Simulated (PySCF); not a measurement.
```xyz
17
charge 0, multiplicity 1
C    -2.1794    0.6850    0.2910
B    -1.1082   -0.4498    0.1234
C    -0.9796   -1.2498   -1.2224
P     0.0641   -0.8922    1.5730
Si    2.0123   -0.4754    0.5352
P     1.8527    1.4558   -0.6450
H    -2.5005    0.8634    1.3281
H    -3.0646    0.5542   -0.3512
H    -1.6823    1.6164   -0.0445
H    -0.2620   -2.0828   -1.2211
H    -1.9652   -1.6314   -1.5395
H    -0.6694   -0.5369   -2.0088
H     0.0107    0.3010    2.3550
H     2.2742   -1.5843   -0.4305
H     3.1077   -0.4510    1.5530
H     1.8188    2.2655    0.5322
H     3.2570    1.6362   -0.8478
```

Work out the structure from the coordinates.

Formula C2H11BP2Si. As SMILES it reads `CB(C)P[SiH2]P`. It has no ring. Among its groups: Si–H bond. This geometry has C1 symmetry. Coordination: 2 C tetrahedral; 1 B trigonal planar; 2 P trigonal pyramidal; 1 Si tetrahedral.

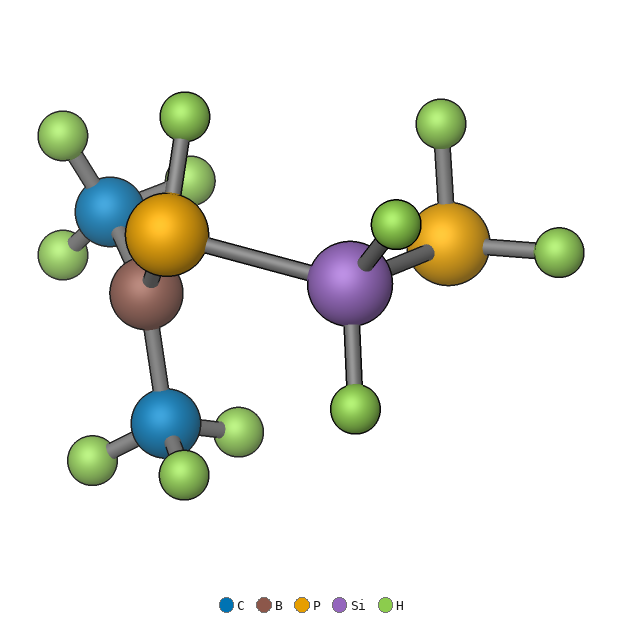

Source: calculation with PySCF.

The TDDFT PBE0/6-31+G* run behind this (17 atoms in its input) took 18 s of wall time on one thread of Arm Neoverse V2, with a peak memory of 0.71 GiB. The host was shared with other jobs.
